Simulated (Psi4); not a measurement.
BSiH4OF: excited-state calculation

BSiH4OF, SMILES FBO[SiH3], computed with TDA (PBE)/cc-pVTZ, RKS (Psi4 1.11).

The geometry comes from this level: PBE0-D4/def2-TZVP.

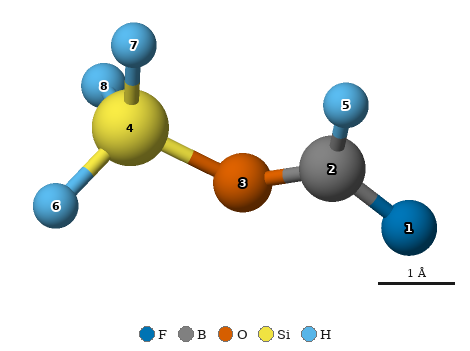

The structure as given in the input (ball-and-stick view, seen at a tilt; atoms are numbered from 1 in the order of the input). Bond lengths as drawn: B–F 1.32 Å, B–H 1.20 Å, B–O 1.34 Å, H–Si 1.48 Å and O–Si 1.66 Å.

Input (bfh4osi.in):
```python
memory 1600 MB

molecule geom {
  0 1
  F     -3.02242796    -3.21102263     2.69493843
  B     -1.29521829    -1.48834830     2.14105970
  O     -0.92124149    -0.90158833    -0.29782084
  Si     0.98454731     1.08243512    -1.78654708
  H     -0.14229638    -0.52628873     3.83576609
  H     -0.59923215     2.89317070    -3.21706975
  H      2.59024760     2.44851814     0.06538452
  H      2.57947616    -0.40496831    -3.54077984
  units au
  symmetry c1
}

set basis cc-pVTZ
set puream true
set scf_type df
set dft_radial_points 99
set dft_spherical_points 590
set save_jk true

from psi4.driver.procrouting.response.scf_response import tdscf_excitations
e, wfn = energy('pbe', return_wfn=True)
states = tdscf_excitations(wfn, states=1, tda=True)
```

Run as:
```bash
psi4 -i bfh4osi.in -o bfh4osi.out -n 1
```

What the program printed:
```
Psi4 1.11 release

   => Loading Basis Set <=

    Name: CC-PVTZ
    Role: ORBITAL
    Keyword: BASIS

         ---------------------------------------------------------
                                   SCF
                              RKS Reference
                        1 Threads,   1525 MiB Core
         ---------------------------------------------------------

  ==> Geometry <==

    Molecular point group: c1
    Full point group: C1

    Geometry (in Bohr), charge = 0, multiplicity = 1:

       Center              X                  Y                   Z               Mass
    ------------   -----------------  -----------------  -----------------  -----------------
         F           -2.324980311030    -2.479295434273     2.475144147427    18.998403162730
         B           -0.597770641030    -0.756621104273     1.921265417427    11.009305360000
         O           -0.223793841030    -0.169861134273    -0.517615122573    15.994914619570
         SI           1.681994958970     1.814162315727    -2.006341362573    27.976926534650
         H            0.555151268970     0.205438465727     3.615971807427     1.007825032230
         H            0.098215498970     3.624897895727    -3.436864032573     1.007825032230
         H            3.287695248970     3.180245335727    -0.154409762573     1.007825032230
         H            3.276923808970     0.326758885727    -3.760574122573     1.007825032230

  Running in c1 symmetry.

  Rotational constants: A =      1.30937  B =      0.08295  C =      0.08021 [cm^-1]
  Rotational constants: A =  39253.99433  B =   2486.66647  C =   2404.74546 [MHz]
  Nuclear repulsion =  151.784365895137881

  Charge       = 0
  Multiplicity = 1
  Electrons    = 40
  Nalpha       = 20
  Nbeta        = 20

  ==> Algorithm <==

  SCF Algorithm Type is DF.
  DIIS enabled.
  MOM disabled.
  Fractional occupation disabled.
  Guess Type is SAD.
  Energy threshold   = 1.00e-06
  Density threshold  = 1.00e-06
  Integral threshold = 1.00e-12

  ==> Primary Basis <==

  Basis Set: CC-PVTZ
    Blend: CC-PVTZ
    Number of shells: 66
    Number of basis functions: 180
    Number of Cartesian functions: 204
    Spherical Harmonics?: true
    Max angular momentum: 3

  ==> DFT Potential <==

   => LibXC <=

    Version 7.1.2

   => Composite Functional: PBE <=

    PBE GGA Exchange-Correlation Functional

    Deriv               =              1
    GGA                 =           TRUE
    Meta                =          FALSE

    Exchange Hybrid     =          FALSE
    MP2 Hybrid          =          FALSE

   => Exchange Functionals <=

    1.0000     XC_GGA_X_PBE

   => Correlation Functionals <=

    1.0000     XC_GGA_C_PBE

   => LibXC Density Thresholds  <==

    XC_GGA_C_PBE:  1.00E-12
    XC_GGA_X_PBE:  1.00E-15

   => Molecular Quadrature <=

    Radial Scheme          =       TREUTLER
    Pruning Scheme         =           NONE
    Nuclear Scheme         =       TREUTLER

    Blocking Scheme        =         OCTREE
    BS radius alpha        =              1
    Pruning alpha          =              1
    Radial Points          =             99
    Spherical Points       =            590
    Total Points           =         444934
    Total Blocks           =           3176
    Max Points             =            256
    Max Functions          =            171
    Weights Tolerance      =       1.00E-15

   => Loading Basis Set <=

    Name: (CC-PVTZ AUX)
    Role: JKFIT
    Keyword: DF_BASIS_SCF

  ==> Integral Setup <==

  DFHelper Memory: AOs need 0.118 GiB; user supplied 0.118 GiB.
  SCF_SUBTYPE=INCORE selected. In-core MEM_DF algorithm will be used.
  Using in-core AOs.

  ==> MemDFJK: Density-Fitted J/K Matrices <==

    J tasked:                   Yes
    K tasked:                    No
    wK tasked:                   No
    Memory [MiB]:               120
    Algorithm:                 Core
    Schwarz Cutoff:           1E-12
    Mask sparsity (%):       5.2160
    Fitting Condition:        1E-10

   => Auxiliary Basis Set <=

  Basis Set: (CC-PVTZ AUX)
    Blend: CC-PVTZ-JKFIT
    Number of shells: 152
    Number of basis functions: 478
    Number of Cartesian functions: 573
    Spherical Harmonics?: true
    Max angular momentum: 4

  Cached 50.0% of DFT collocation blocks in 0.857 [GiB].

  Minimum eigenvalue in the overlap matrix is 1.3107927082E-03.
  Reciprocal condition number of the overlap matrix is 2.2434579218E-04.
    Using symmetric orthogonalization.

  ==> Pre-Iterations <==

  SCF Guess: Superposition of Atomic Densities via on-the-fly atomic UHF (no occupation information).

   -------------------------
    Irrep   Nso     Nmo
   -------------------------
     A        180     180
   -------------------------
    Total     180     180
   -------------------------

  ==> Iterations <==

                           Total Energy        Delta E     RMS |[F,P]|

   @DF-RKS iter SAD:  -491.06687518407841   -4.91067e+02   0.00000e+00
   @DF-RKS iter   1:  -491.39456846182139   -3.27693e-01   4.74275e-03 ADIIS/DIIS
   @DF-RKS iter   2:  -490.38933324062833    1.00524e+00   9.62281e-03 ADIIS/DIIS
   @DF-RKS iter   3:  -491.62696722416564   -1.23763e+00   1.63386e-03 ADIIS/DIIS
   @DF-RKS iter   4:  -491.65451755254276   -2.75503e-02   8.28286e-04 ADIIS/DIIS
   @DF-RKS iter   5:  -491.65959873458411   -5.08118e-03   3.37767e-04 ADIIS/DIIS
   @DF-RKS iter   6:  -491.66077884806379   -1.18011e-03   4.80233e-05 DIIS
   @DF-RKS iter   7:  -491.66081835116370   -3.95031e-05   9.06158e-06 DIIS
   @DF-RKS iter   8:  -491.66081954464312   -1.19348e-06   2.46303e-06 DIIS
   @DF-RKS iter   9:  -491.66081964390327   -9.92601e-08   4.94082e-07 DIIS
  Energy and wave function converged.

  ==> Post-Iterations <==

   Electrons on quadrature grid:
      Ntotal   =   40.0000006848 ; deviation = 6.848e-07

    Orbital Energies [Eh]
    ---------------------

    Doubly Occupied:

       1A    -65.458773     2A    -24.263245     3A    -18.783171
       4A     -6.575676     5A     -5.086559     6A     -3.499268
       7A     -3.496201     8A     -3.496113     9A     -1.110427
      10A     -0.946151    11A     -0.552764    12A     -0.479444
      13A     -0.436109    14A     -0.427788    15A     -0.409195
      16A     -0.361922    17A     -0.350741    18A     -0.319095
      19A     -0.299049    20A     -0.290039

    Virtual:

      21A     -0.029560    22A     -0.026073    23A      0.023276
      24A      0.025603    25A      0.033148    26A      0.079738
      27A      0.100565    28A      0.134216    29A      0.147076
      30A      0.156225    31A      0.166850    32A      0.168195
      33A      0.206859    34A      0.234191    35A      0.241488
      36A      0.270502    37A      0.284179    38A      0.284831
      39A      0.333434    40A      0.348042    41A      0.389107
      42A      0.402127    43A      0.441426    44A      0.443302
      45A      0.495571    46A      0.510599    47A      0.569142
      48A      0.571906    49A      0.599052    50A      0.638871
      51A      0.668752    52A      0.739178    53A      0.746428
      54A      0.746816    55A      0.802299    56A      0.821563
      57A      0.826237    58A      0.831546    59A      0.875468
      60A      0.881407    61A      0.911587    62A      0.912347
      63A      0.943214    64A      0.953596    65A      0.997283
      66A      1.021968    67A      1.058969    68A      1.081657
      69A      1.085790    70A      1.139041    71A      1.166202
      72A      1.202016    73A      1.203729    74A      1.223701
      75A      1.249888    76A      1.277746    77A      1.312079
      78A      1.335027    79A      1.339511    80A      1.410786
      81A      1.426208    82A      1.475781    83A      1.509031
      84A      1.549855    85A      1.598862    86A      1.602709
      87A      1.657416    88A      1.689920    89A      1.724423
      90A      1.758372    91A      1.793077    92A      1.866430
      93A      1.897865    94A      1.978055    95A      1.978172
      96A      2.073424    97A      2.160269    98A      2.206017
      99A      2.217231   100A      2.278001   101A      2.321941
     102A      2.364747   103A      2.446500   104A      2.501795
     105A      2.503930   106A      2.545593   107A      2.708213
     108A      2.789001   109A      2.790829   110A      2.837754
     111A      2.846047   112A      2.890486   113A      2.993379
     114A      3.059535   115A      3.135326   116A      3.141212
     117A      3.148780   118A      3.288159   119A      3.290460
     120A      3.293731   121A      3.449073   122A      3.455046
     123A      3.455561   124A      3.505161   125A      3.545489
     126A      3.555211   127A      3.570284   128A      3.588173
     129A      3.635597   130A      3.756667   131A      3.765251
     132A      3.789279   133A      3.860990   134A      3.888244
     135A      3.892883   136A      3.946324   137A      3.972603
     138A      3.981206   139A      4.104736   140A      4.108927
     141A      4.120094   142A      4.202079   143A      4.202610
     144A      4.342761   145A      4.431611   146A      4.538573
     147A      4.551353   148A      4.553316   149A      4.624782
     150A      4.696602   151A      4.991510   152A      5.062121
     153A      5.093846   154A      5.297203   155A      5.302504
     156A      5.389716   157A      5.520979   158A      5.582732
     159A      5.690325   160A      6.056257   161A      6.347551
     162A      6.465275   163A      6.635459   164A      6.722800
     165A      6.757046   166A      6.762845   167A      6.871921
     168A      6.892474   169A      6.938423   170A      6.970513
     171A      7.115846   172A      7.342653   173A      8.213993
     174A      8.263620   175A      8.377223   176A      8.639459
     177A      8.834181   178A      9.083193   179A     10.379407
     180A     11.566933

    Final Occupation by Irrep:
              A
    DOCC [    20 ]
    NA   [    20 ]
    NB   [    20 ]

  @DF-RKS Final Energy:  -491.66081964390327

   => Energetics <=

    Nuclear Repulsion Energy =            151.7843658951378814
    One-Electron Energy =                -981.4429150756045601
    Two-Electron Energy =                 383.2067825523193960
    DFT Exchange-Correlation Energy =     -45.2090530157559343
    Empirical Dispersion Energy =           0.0000000000000000
    VV10 Nonlocal Energy =                  0.0000000000000000
    Total Energy =                       -491.6608196439032668

Computation Completed

Properties will be evaluated at   0.000000,   0.000000,   0.000000 [a0]

Properties computed using the SCF density matrix

 Multipole Moments:

 ------------------------------------------------------------------------------------
     Multipole            Electronic (a.u.)      Nuclear  (a.u.)        Total (a.u.)
 ------------------------------------------------------------------------------------

 L = 1.  Multiply by 2.5417464519 to convert [e a0] to [Debye]
 Dipole X            :         -4.6240721            5.0618885            0.4378164
 Dipole Y            :         -4.8346688            5.2799595            0.4452907
 Dipole Z            :          3.8491755           -4.0829518           -0.2337763
 Magnitude           :                                                    0.6667970

 ------------------------------------------------------------------------------------

	total time  =         40 seconds =       0.67 minutes

******************************************************************************************
**********                               WARNING                                **********
**********       The names of excited state variables changed between 1.5       **********
**********     and 1.6. For a quick solution, remove the symmetry specifier     **********
**********   from the variable name. For full details, see 'Notes on Psivars'   **********
**********                        in the documentation.                         **********
******************************************************************************************

         ---------------------------------------------------------
                         TDSCF excitation energies
         ---------------------------------------------------------

  ==> Options <==

     Residual threshold  : 1.0000e-04
     Initial guess       : denominators
     Reference           : RHF
     Solver type         : TDA (Davidson)

  ==> Requested Excitations <==

      1 singlet states with A symmetry

  ==> Seeking the lowest 1 singlet states with A symmetry

                         Generalized Davidson Solver

  ==> Options <==

    Max number of iterations        = 60
    Eigenvector tolerance           = 1.0000e-04
    Max number of expansion vectors = 200

  => Iterations <=
                           Max[D[value]]     Max[|R|]   # vectors
  DavidsonSolver iter   1:   2.67696e-01  4.08527e-02      4
  DavidsonSolver iter   2:   2.35672e-03  1.12002e-02      5
  DavidsonSolver iter   3:   7.95184e-05  2.51828e-03      6
  DavidsonSolver iter   4:   5.24528e-06  5.56999e-04      7
  DavidsonSolver iter   5:   1.62664e-07  6.64095e-05      8      Converged

******************************************************************************************
**********                               WARNING                                **********
**********  Length-gauge rotatory strengths are **NOT** gauge-origin invariant  **********
******************************************************************************************

                                    Excitation Energy         Total Energy        Oscillator Strength             Rotatory Strength
     #   Sym: GS->ES (Trans)        au              eV              au          au (length)    au (velocity)    au (length)    au (velocity)
    ---- -------------------- --------------- --------------- --------------- --------------- --------------- --------------- ---------------
     1        A->A (1 A)       0.26525         7.21794        -491.39557       0.0066          0.0025          0.0004          0.0003

Contributing excitations
Only contributions with abs(coeff) > 1.00e-01 will be printed:

Excited State    1 (1 A):   0.26525 au   171.77 nm f = 0.0066
  Sums of squares: Xssq =  1.000000e+00
     18a  ->  21a    -0.166478 ( 2.771%)
     20a  ->  21a     0.983971 (96.820%)

******************************************************************************************
**********                               WARNING                                **********
**********       The names of excited state variables changed between 1.5       **********
**********     and 1.6. For a quick solution, remove the symmetry specifier     **********
**********   from the variable name. For full details, see 'Notes on Psivars'   **********
**********                        in the documentation.                         **********
******************************************************************************************

    Psi4 run time: 0:01:17.01
```

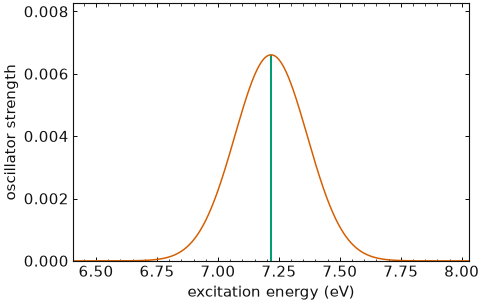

Computed excitations as sticks (degenerate states added up, dark ones marked on the axis), with a Gaussian envelope of 0.35 eV full width at half maximum, scaled to the tallest. Of the 1 states the lowest lies at 7.22 eV (f = 0.007); the strongest line is at 7.22 eV, or 172 nm (f = 0.007).

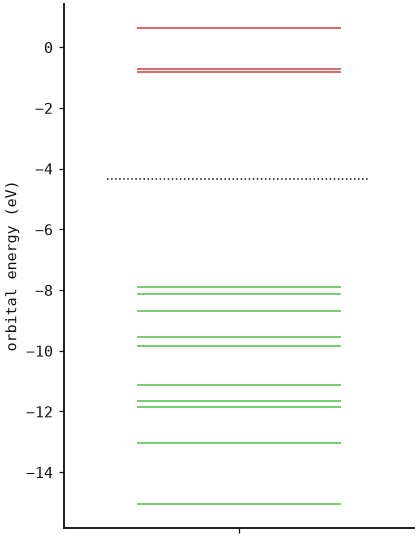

Orbital energies near the frontier; the dotted line parts filled from empty levels, and levels within 0.02 eV of each other stand side by side. Highest filled −7.89 eV, lowest empty −0.80 eV, 7.09 eV apart.

Key numbers:

| quantity | value |
| --- | --- |
| outcome | converged |
| total energy | −491.660820 hartree |
| basis functions | 180 |
| HOMO | −7.89 eV |
| LUMO | −0.80 eV |
| dipole moment | 1.69 D |
| lowest excitation | 7.22 eV |
| hardware | 1 thread of Intel Xeon @ 2.50GHz (Skylake/Cascade Lake), 160 GiB of memory available, shared host |
| wall time | 79 s |
| peak memory | 1.3 GiB |
